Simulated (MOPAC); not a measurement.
Frequency calculation, with input and output: B$_{2}$O$_{3}$ (part 1 of 2)

The run: frequency calculation of B$_{2}$O$_{3}$ (boron oxide (B2O3)). Method and program: MNDO, closed shell (MOPAC 23.2.5).

The geometry was optimised with MNDO.

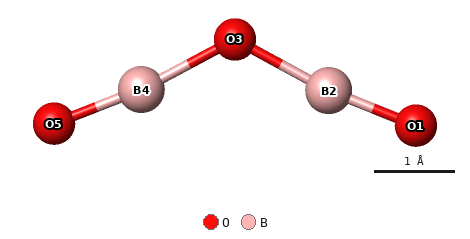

**Figure 1.** The structure (ball-and-stick view, seen on its broad side; atoms are numbered from 1 in the order of the input). Bond lengths as drawn: B–O 1.18 to 1.34 Å.

Input (job.mop):
```
MNDO THERMO FORCE SINGLET AUX(PRECISION=6) T=10M THREADS=1
MNDO frequencies
O=BOB=O
O     -0.966231 +1    -0.172895 +1    -2.091846 +1
B     -0.443897 +1     0.153360 +1    -1.083712 +1
O      0.155928 +1     0.668222 +1    -0.001070 +1
B      0.464104 +1    -0.053298 +1     1.085801 +1
O      0.787108 +1    -0.572036 +1     2.096801 +1
```

Machine: 1 thread of Arm Neoverse V2, 24 GiB of memory available, shared host.

Launched with:
```bash
mopac job.mop
```

Output:
```
MOPAC v23.2.5
MNDO CALCULATION RESULTS

 *  MNDO       - The MNDO Hamiltonian to be used
 *  SINGLET    - SPIN STATE DEFINED AS A SINGLET
 *  FORCE      - FORCE CALCULATION SPECIFIED
 *  THREADS=1  - MULTI-THREADING NOT USED
 *  AUX        - OUTPUT AUXILIARY INFORMATION
 *  THERMO     - THERMODYNAMIC QUANTITIES TO BE CALCULATED
MNDO THERMO FORCE SINGLET AUX(PRECISION=6) T=10M THREADS=1
 MNDO frequencies
 O=BOB=O
   ATOM   CHEMICAL          X               Y               Z
  NUMBER   SYMBOL      (ANGSTROMS)     (ANGSTROMS)     (ANGSTROMS)

     1       O         -0.96623100  *  -0.17289500  *  -2.09184600  *
     2       B         -0.44389700  *   0.15336000  *  -1.08371200  *
     3       O          0.15592800  *   0.66822200  *  -0.00107000  *
     4       B          0.46410400  *  -0.05329800  *   1.08580100  *
     5       O          0.78710800  *  -0.57203600  *   2.09680100  *

          CARTESIAN COORDINATES

    NO.       ATOM           X           Y           Z

     1         O         -0.9662     -0.1729     -2.0918
     2         B         -0.4439      0.1534     -1.0837
     3         O          0.1559      0.6682     -0.0011
     4         B          0.4641     -0.0533      1.0858
     5         O          0.7871     -0.5720      2.0968

           Empirical Formula: O3 B2  =     5 atoms

      MOLECULAR POINT GROUP   :   C2v

 SINGLET STATE CALCULATION

      RHF CALCULATION, NO. OF DOUBLY OCCUPIED LEVELS = 12

          HEAT OF FORMATION =    -198.918410 KCALS/MOLE

          CARTESIAN COORDINATE DERIVATIVES

   NUMBER  ATOM         X            Y            Z

     1       O     -0.090533    -0.027798     0.006211
     2       B      0.020354    -0.006659    -0.011969
     3       O      0.085924     0.051229    -0.000182
     4       B     -0.001490     0.012862     0.012304
     5       O     -0.014254    -0.029634    -0.006365

 DIPOLE           X         Y         Z       TOTAL
 POINT-CHG.     0.112     0.283    -0.000     0.304
 HYBRID         0.066     0.167    -0.000     0.179
 SUM            0.178     0.450    -0.000     0.483

          GRADIENT NORM =   0.14511

          MOLECULAR WEIGHT =   69.62

          ROTATIONAL CONSTANTS IN CM(-1)

          A =    1.37223851   B =    0.08585622   C =    0.08080079

           PRINCIPAL MOMENTS OF INERTIA IN UNITS OF 10**(-40)*GRAM-CM**2

          A =       20.3993   B =      326.0422   C =      346.4416

          ORIENTATION OF MOLECULE IN FORCE CALCULATION

    NO.       ATOM         X         Y         Z

     1          O      -2.2596    0.4835   -0.0006
     2          B      -1.0782    0.4835   -0.0006
     3          O       0.2531    0.6405   -0.0006
     4          B       1.1176   -0.3839    0.0005
     5          O       1.9799   -1.1914    0.0013

    FIRST DERIVATIVES WILL BE USED IN THE CALCULATION OF SECOND DERIVATIVES

          ESTIMATED TIME TO COMPLETE CALCULATION =        0.12 SECONDS

    FOR POINT-GROUP C2v  THERE ARE   4 UNIQUE SYMMETRY FUNCTIONS.

 STEP:   1 TIME =     0.00 SECS, INTEGRAL =      0.00 TIME LEFT:    600.00
 STEP:   2 TIME =     0.00 SECS, INTEGRAL =      0.00 TIME LEFT:    599.99
 STEP:   3 TIME =     0.00 SECS, INTEGRAL =      0.01 TIME LEFT:    599.99
 STEP:   4 TIME =     0.00 SECS, INTEGRAL =      0.01 TIME LEFT:    599.98
 STEP:   5 TIME =     0.00 SECS, INTEGRAL =      0.01 TIME LEFT:    599.98
 STEP:   6 TIME =     0.00 SECS, INTEGRAL =      0.02 TIME LEFT:    599.98
 STEP:   7 TIME =     0.00 SECS, INTEGRAL =      0.02 TIME LEFT:    599.98
 STEP:   8 TIME =     0.00 SECS, INTEGRAL =      0.02 TIME LEFT:    599.98
 STEP:   9 TIME =     0.00 SECS, INTEGRAL =      0.02 TIME LEFT:    599.97
 STEP:  10                       INTEGRAL =      0.02 TIME LEFT:    599.97
 STEP:  11                       INTEGRAL =      0.02 TIME LEFT:    599.97
 STEP:  12                       INTEGRAL =      0.02 TIME LEFT:    599.97
 STEP:  13                       INTEGRAL =      0.02 TIME LEFT:    599.97
 STEP:  14                       INTEGRAL =      0.02 TIME LEFT:    599.97
 STEP:  15                       INTEGRAL =      0.02 TIME LEFT:    599.97

(To convert to Hartree/Bohr^2, multiply by (10^(-21) x N x a0^2)/(4.184 x 627.51) =  0.0642)

           FORCE MATRIX IN MILLIDYNES/ANGSTROM

                  O  1       B  2       O  3       B  4       O  5
 ------------------------------------------------------------------
     O    1  17.413960
     B    2  16.214284  24.769152
     O    3   1.366657   7.555797  14.608758
     B    4   0.263911   1.520665   7.557310  24.769152
     O    5   0.098213   0.263516   1.367248  16.214284  17.413960

          HEAT OF FORMATION =    -198.918410 KCALS/MOLE

          ZERO POINT ENERGY      12.872 KCAL/MOL

           NORMAL COORDINATE ANALYSIS (Total motion = 1 Angstrom)

   Root No.       1         2         3         4         5         6         7         8

                 1 A1      1 B1      1 B2      1 A2      2 A1      3 A1      2 B2      3 B2

                 142.9     443.7     466.1     467.9     591.8     945.6    1329.2    2290.9

           1   -0.0998    0.0000    0.0109    0.0000   -0.1074   -0.2141   -0.2200   -0.1458
           2    0.2405   -0.0001   -0.1240   -0.0001   -0.0766    0.0126   -0.0017   -0.0004
           3   -0.0002   -0.1198    0.0001   -0.1296    0.0001   -0.0000   -0.0000   -0.0000
           4   -0.0973   -0.0000    0.0076   -0.0000   -0.0884   -0.1268   -0.0435    0.3023
           5   -0.0595    0.0003    0.3493    0.0004    0.2997   -0.0685   -0.0389    0.0114
           6    0.0001    0.2984   -0.0003    0.3704   -0.0003    0.0001    0.0000    0.0000
           7   -0.0922    0.0000    0.0487    0.0000   -0.0409    0.1039    0.4123   -0.0961
           8   -0.2334   -0.0002   -0.0192    0.0000   -0.1035    0.2631   -0.1629    0.0380
           9    0.0002   -0.1637   -0.0000    0.0000    0.0001   -0.0002    0.0002   -0.0001
          10    0.0304   -0.0000   -0.2331    0.0000    0.2693    0.0457   -0.0052    0.2129
          11   -0.1100    0.0003   -0.2602   -0.0004    0.1583   -0.1366    0.0581   -0.2149
          12    0.0001    0.2984    0.0002   -0.3704   -0.0001    0.0001   -0.0001    0.0002
          13    0.2372    0.0000    0.0928   -0.0000    0.0260    0.1649   -0.1595   -0.1062
          14    0.1074   -0.0001    0.0831    0.0001   -0.1294   -0.1371    0.1516    0.1000
          15   -0.0001   -0.1198   -0.0001    0.1296    0.0001    0.0001   -0.0002   -0.0001

   Root No.       9

                 4 A1

                2326.1

           1   -0.1571
           2   -0.0000
           3   -0.0000
           4    0.3212
           5   -0.0005
           6    0.0000
           7   -0.0159
           8   -0.0403
           9    0.0000
          10   -0.2348
          11    0.2192
          12   -0.0002
          13    0.1146
          14   -0.1074
          15    0.0001

           MASS-WEIGHTED COORDINATE ANALYSIS (NORMAL COORDINATES)

   Root No.       1         2         3         4         5         6         7         8

                 1 A1      1 B1      1 B2      1 A2      2 A1      3 A1      2 B2      3 B2

                 142.9     443.7     466.1     467.9     591.8     945.6    1329.2    2290.9

           1   -0.2146    0.0000    0.0246    0.0000   -0.2538   -0.4787   -0.4030   -0.3467
           2    0.5173   -0.0003   -0.2783   -0.0003   -0.1811    0.0283   -0.0031   -0.0010
           3   -0.0005   -0.2856    0.0003   -0.2770    0.0001   -0.0001   -0.0000   -0.0000
           4   -0.1721   -0.0000    0.0141   -0.0000   -0.1717   -0.2330   -0.0655    0.5908
           5   -0.1052    0.0006    0.6441    0.0006    0.5820   -0.1259   -0.0585    0.0223
           6    0.0001    0.5850   -0.0006    0.6506   -0.0006    0.0001    0.0001    0.0000
           7   -0.1983    0.0000    0.1092    0.0000   -0.0966    0.2324    0.7554   -0.2285
           8   -0.5020   -0.0004   -0.0431    0.0000   -0.2445    0.5881   -0.2984    0.0903
           9    0.0005   -0.3904   -0.0000    0.0000    0.0002   -0.0005    0.0003   -0.0001
          10    0.0537   -0.0000   -0.4300    0.0000    0.5231    0.0841   -0.0078    0.4161
          11   -0.1944    0.0006   -0.4798   -0.0006    0.3075   -0.2511    0.0875   -0.4201
          12    0.0002    0.5850    0.0004   -0.6506   -0.0003    0.0002   -0.0001    0.0004
          13    0.5102    0.0000    0.2081   -0.0000    0.0615    0.3687   -0.2921   -0.2524
          14    0.2310   -0.0003    0.1863    0.0003   -0.3056   -0.3065    0.2777    0.2377
          15   -0.0002   -0.2856   -0.0001    0.2770    0.0003    0.0003   -0.0003   -0.0002

   Root No.       9

                 4 A1

                2326.1

           1   -0.3597
           2   -0.0001
           3   -0.0000
           4    0.6047
           5   -0.0009
           6    0.0000
           7   -0.0365
           8   -0.0924
           9    0.0001
          10   -0.4421
          11    0.4126
          12   -0.0004
          13    0.2625
          14   -0.2459
          15    0.0002

          DESCRIPTION OF VIBRATIONS

 VIBRATION          1    1A1         ATOM PAIR     ENERGY CONTRIBUTION    RADIAL
 FREQUENCY           142.89         B 2 -- B 4         +35.7% (346.8%)    100.0%
 TRANSITION DIPOLE   0.6911         B 2 -- O 3         +22.2% (273.5%)      3.3%
 TRAVEL (Ang.)       0.3223         O 3 -- B 4         +22.2% (273.5%)      3.3%
 REDUCED MASS        4.5417         O 1 -- B 2          +9.9% (182.5%)      0.5%
 EFFECTIVE MASS     21.6346
 FORCE CONSTANT      0.0546

 VIBRATION          2    1B1         ATOM PAIR     ENERGY CONTRIBUTION    RADIAL
 FREQUENCY           443.74         B 2 -- B 4         +22.2% ( 68.4%)      0.0%
 TRANSITION DIPOLE   1.8592         O 1 -- B 2         +19.7% ( 64.4%)      0.0%
 TRAVEL (Ang.)       0.2208         B 4 -- O 5         +19.7% ( 64.4%)      0.0%
 REDUCED MASS        3.1165         B 2 -- O 3         +19.2% ( 63.7%)      0.0%
 EFFECTIVE MASS     12.3383         O 3 -- B 4         +19.2% ( 63.7%)      0.0%
 FORCE CONSTANT      0.3616

 VIBRATION          3    1B2         ATOM PAIR     ENERGY CONTRIBUTION    RADIAL
 FREQUENCY           466.08         B 2 -- B 4         +27.0% ( 88.7%)      0.0%
 TRANSITION DIPOLE   0.8668         B 4 -- O 5         +20.5% ( 77.2%)      0.0%
 TRAVEL (Ang.)       0.1920         O 1 -- B 2         +20.5% ( 77.2%)      0.0%
 REDUCED MASS        3.9228         B 2 -- O 3         +16.0% ( 68.3%)      0.0%
 EFFECTIVE MASS     11.6711         O 3 -- B 4         +16.0% ( 68.3%)      0.0%
 FORCE CONSTANT      0.5021

 VIBRATION          4    1A2         ATOM PAIR     ENERGY CONTRIBUTION    RADIAL
 FREQUENCY           467.90         B 2 -- B 4         +32.3% ( 84.6%)      0.0%
 TRANSITION DIPOLE   0.0000         O 1 -- B 2         +19.9% ( 66.3%)      0.0%
 TRAVEL (Ang.)       0.1884         B 4 -- O 5         +19.9% ( 66.3%)      0.0%
 REDUCED MASS        4.0619         O 3 -- B 4         +14.0% ( 55.6%)      0.0%
 EFFECTIVE MASS     11.5422         B 2 -- O 3         +14.0% ( 55.6%)      0.0%
 FORCE CONSTANT      0.5239

 VIBRATION          5    2A1         ATOM PAIR     ENERGY CONTRIBUTION    RADIAL
 FREQUENCY           591.80         B 2 -- B 4         +38.7% (110.8%)    100.0%
 TRANSITION DIPOLE   1.0428         O 3 -- B 4         +18.7% ( 77.1%)      0.1%
 TRAVEL (Ang.)       0.1855         B 2 -- O 3         +18.7% ( 77.1%)      0.1%
 REDUCED MASS        3.3106         B 4 -- O 5         +11.9% ( 61.4%)      1.1%
 EFFECTIVE MASS     12.4261         O 1 -- B 2         +11.9% ( 61.4%)      1.1%
 FORCE CONSTANT      0.6831

 VIBRATION          6    3A1         ATOM PAIR     ENERGY CONTRIBUTION    RADIAL
 FREQUENCY           945.62         O 3 -- B 4         +28.8% ( 78.0%)     41.0%
 TRANSITION DIPOLE   0.7256         B 2 -- O 3         +28.8% ( 78.0%)     41.0%
 TRAVEL (Ang.)       0.1279         B 2 -- B 4         +23.7% ( 70.8%)    100.0%
 REDUCED MASS        4.3565         B 4 -- O 5          +9.4% ( 44.4%)     71.8%
 EFFECTIVE MASS     15.4546
 FORCE CONSTANT      2.2952

 VIBRATION          7    2B2         ATOM PAIR     ENERGY CONTRIBUTION    RADIAL
 FREQUENCY          1329.22         O 3 -- B 4         +41.5% ( 78.8%)     84.7%
 TRANSITION DIPOLE   2.3476         B 2 -- O 3         +41.5% ( 78.8%)     84.7%
 TRAVEL (Ang.)       0.0806         B 4 -- O 5          +7.9% ( 34.3%)     97.4%
 REDUCED MASS        7.8080         O 1 -- B 2          +7.9% ( 34.3%)     97.4%
 EFFECTIVE MASS     15.9216
 FORCE CONSTANT      8.1281

 VIBRATION          8    3B2         ATOM PAIR     ENERGY CONTRIBUTION    RADIAL
 FREQUENCY          2290.94         B 2 -- B 4         +23.8% ( 70.1%)      0.0%
 TRANSITION DIPOLE   9.6337         O 1 -- B 2         +22.5% ( 68.1%)     99.9%
 TRAVEL (Ang.)       0.0965         B 4 -- O 5         +22.5% ( 68.1%)     99.9%
 REDUCED MASS        3.1630         B 2 -- O 3         +15.6% ( 56.8%)     96.0%
 EFFECTIVE MASS     12.2656         O 3 -- B 4         +15.6% ( 56.8%)     96.0%
 FORCE CONSTANT      9.7810
```

The MOPAC run behind this (5 atoms in its input) took 0.06 s on one thread of Arm Neoverse V2. The machine was shared with other jobs, which can slow a run.
